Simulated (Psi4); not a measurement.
**C4H2 (1,3-butadiyne): CCSD(T)/aug-cc-pVDZ**

What is the energy change on altering one bond length of C4H2 (1,3-butadiyne) at CCSD(T)/aug-cc-pVDZ? 

The calculation is run with Psi4 1.11.

## 1. Starting point

C4H2: 6 atoms, total charge 0, spin state singlet. As SMILES, `C#CC#C`. The coordinates come from a PBE0-D4/def2-TZVP relaxation.

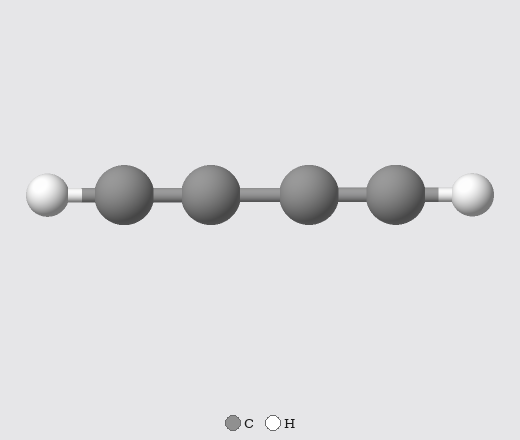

Viewed from a chosen angle; carbon grey, hydrogen white.

## 2. A single-point energy at CCSD(T)/aug-cc-pVDZ

job.in

```
memory 1600 MB

molecule mol {
  0 1
  C      1.419140    -1.102190     0.574700
  C      0.512970    -0.398530     0.207720
  C     -0.513080     0.398350    -0.207780
  C     -1.419150     1.102170    -0.574710
  H      2.219890    -1.723930     0.898960
  H     -2.219770     1.724120    -0.898890
  units angstrom
  symmetry c1
  no_reorient
  no_com
}

set {
  basis           aug-cc-pVDZ
  reference       rhf
  puream          true
  e_convergence   1e-09
  d_convergence   1e-08
  scf_type        pk
  num_frozen_docc 4
}

energy("ccsd(t)")
print_variables()
```

The run is started by

```
$ psi4 -n 1 job.in job.out
```

job.out:

```text
[...]
  Running in c1 symmetry.
[...]
  Nuclear repulsion =   77.394978153830465
[...]
  Multiplicity = 1
[...]
  Nalpha       = 13
  Nbeta        = 13
[...]
    Number of basis functions: 110
[...]
   @RHF iter   1:  -152.45019650142422   -1.24148e+00   2.78706e-03 ADIIS/DIIS
[...]
   @RHF iter   9:  -152.51271294776527   -4.60716e-11   5.80743e-09 DIIS
[...]
    Orbital Energies [Eh]
    ---------------------
    Doubly Occupied:
       1A    -11.275702     2A    -11.274561     3A    -11.267414
       4A    -11.267341     5A     -1.097668     6A     -1.026029
       7A     -0.854552     8A     -0.733139     9A     -0.705700
      10A     -0.494367    11A     -0.494367    12A     -0.371121
      13A     -0.371121
[...]
  @RHF Final Energy:  -152.51271294776527
   => Energetics <=
    Nuclear Repulsion Energy =             77.3949781538304649
    One-Electron Energy =                -357.3492191775172273
    Two-Electron Energy =                 127.4415280759215392
    Total Energy =                       -152.5127129477652375
[...]
 Multipole Moments:
 ------------------------------------------------------------------------------------
     Multipole            Electronic (a.u.)      Nuclear  (a.u.)        Total (a.u.)
 ------------------------------------------------------------------------------------
 L = 1.  Multiply by 2.5417464519 to convert [e a0] to [Debye]
 Dipole X            :          0.0011979           -0.0011338            0.0000641
 Dipole Y            :          0.0020100           -0.0019086            0.0001014
 Dipole Z            :          0.0006998           -0.0006614            0.0000384
 Magnitude           :                                                    0.0001259
[...]
      * MP2 total energy                      = -153.023026372888211
[...]
      * CCSD total energy                     = -153.039356081784206
[...]
      * CCSD(T) total energy                  = -153.066308954469406
[...]
```

Run time: 57 s. Hardware: 1 thread of Intel Xeon Platinum 8375C at 2.90GHz (Ice Lake), shared host; peak memory 1.5 GiB.

## 3. The distorted shape, same level

input.inp

```
memory 1600 MB

molecule {
  C      1.726976    -1.341271     0.699359
  C      0.820806    -0.637611     0.332379
  C     -0.513080     0.398350    -0.207780
  C     -1.419150     1.102170    -0.574710
  H      2.527726    -1.963011     1.023619
  H     -2.219770     1.724120    -0.898890
  units angstrom
  symmetry c1
  no_reorient
  no_com
}

set {
  puream true
  e_convergence 1e-09
  d_convergence 1e-08
  scf_type pk
  num_frozen_docc 4
}

e_tot, wfn = energy('ccsd(t)/aug-cc-pVDZ', return_wfn=True)
print_variables()
```

The run is started by

```
$ psi4 -n 1 input.inp input.out
```

input.out:

```text
[...]
  Running in c1 symmetry.
[...]
  Nuclear repulsion =   71.353988586249400
[...]
  Multiplicity = 1
[...]
  Nalpha       = 13
  Nbeta        = 13
[...]
    Number of basis functions: 110
[...]
   @RHF iter   1:  -152.37865031981093   -1.60196e+00   3.03108e-03 DIIS/ADIIS
[...]
   @RHF iter   9:  -152.44020131373100   -2.76827e-11   3.73354e-09 DIIS
[...]
    Orbital Energies [Eh]
    ---------------------
    Doubly Occupied:
       1A    -11.314653     2A    -11.314406     3A    -11.272880
       4A    -11.272879     5A     -1.063925     6A     -1.038083
       7A     -0.773080     8A     -0.738965     9A     -0.651456
      10A     -0.459887    11A     -0.459887    12A     -0.403418
      13A     -0.403418
[...]
  @RHF Final Energy:  -152.44020131373100
   => Energetics <=
    Nuclear Repulsion Energy =             71.3539885862494003
    One-Electron Energy =                -345.2545027051222633
    Two-Electron Energy =                 121.4603128051418679
    Total Energy =                       -152.4402013137309950
[...]
 Multipole Moments:
 ------------------------------------------------------------------------------------
     Multipole            Electronic (a.u.)      Nuclear  (a.u.)        Total (a.u.)
 ------------------------------------------------------------------------------------
 L = 1.  Multiply by 2.5417464519 to convert [e a0] to [Debye]
 Dipole X            :         -7.5612350            7.5613007            0.0000657
 Dipole Y            :          5.8753811           -5.8752776            0.0001035
 Dipole Z            :         -3.0617273            3.0617664            0.0000391
 Magnitude           :                                                    0.0001287
[...]
      * MP2 total energy                      = -152.955314132175289
[...]
      * CCSD total energy                     = -152.977678532742289
[...]
      * CCSD(T) total energy                  = -153.005300322603944
[...]
```

Wall time 50 s (1 thread of Intel Xeon Platinum 8375C at 2.90GHz (Ice Lake), shared host); peak memory 1.5 GiB.

## 4. What came out

Level: CCSD(T)/aug-cc-pVDZ, 4 core orbitals frozen.

| quantity | value |
| --- | --- |
| first shape: total energy | -153.06631 Eh |
| first shape: HOMO energy (Hartree–Fock orbitals) | -10.10 eV |
| first shape: LUMO energy (Hartree–Fock orbitals) | 0.95 eV |
| first shape: HOMO–LUMO gap (Hartree–Fock orbitals) | 11.05 eV |
| first shape: correlation energy (4 core orbitals frozen) | -553.6 mEh |
| first shape: (T) correction | -26.95 mEh |
| first shape: T1 diagnostic | 0.012 |
| distorted shape: total energy | -153.00530 Eh |
| distorted shape: HOMO energy (Hartree–Fock orbitals) | -10.98 eV |
| distorted shape: LUMO energy (Hartree–Fock orbitals) | 0.93 eV |
| distorted shape: HOMO–LUMO gap (Hartree–Fock orbitals) | 11.90 eV |
| distorted shape: correlation energy (4 core orbitals frozen) | -565.1 mEh |
| distorted shape: (T) correction | -27.62 mEh |
| distorted shape: T1 diagnostic | 0.013 |
| energy change with the C2–C3 bond stretched from 1.364 to 1.773 Å | 1.660 eV |

In words: With the C2–C3 bond stretched from 1.364 to 1.773 Å the energy rises by 1.66 eV (38 kcal/mol). The first shape isn't relaxed at this level, so the change isn't measured from a minimum. The triples (first shape) make up 4.9 % of the correlation energy. The triples (distorted shape) make up 4.9 % of the correlation energy.
